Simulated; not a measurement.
# Bands of BN on PtSe₂, by sheet

One sheet of BN on one of PtSe₂, 9 cells of the first on 4 of the second, each strained by 0.38 %. The atoms are relaxed. Colours show on which sheet each state lies. Wave vectors are those of the upper sheet's zone, so the lower sheet's bands appear as copies of varying weight. Computed with PBEsol (a plane-wave cutoff of 420 eV and 6 × 6 × 1 k-points). Zero is the highest filled state on the path.

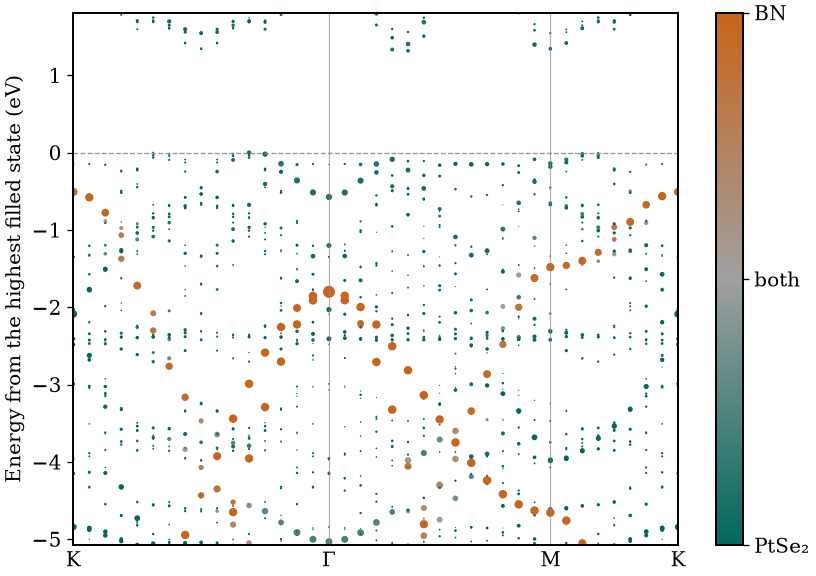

The highest filled state on the path and the lowest empty one both lie mostly on PtSe₂. The gap between them is 1.32 eV, which PBEsol as a rule makes too small. Both edges belong to PtSe₂, so electrons and holes would gather there: a type-I line-up. The functional's gap error differs between the two materials, which can move close edges past each other. The run has no spin–orbit coupling, which matters for Pt.

Run time: 3 min on 8 threads of Arm Neoverse V2, shared host (SCF, states at listed k-points and DOS, PBEsol, B9Pt4Se8N9, 30 atoms, k-mesh 6×6×1, cutoff 420 eV).
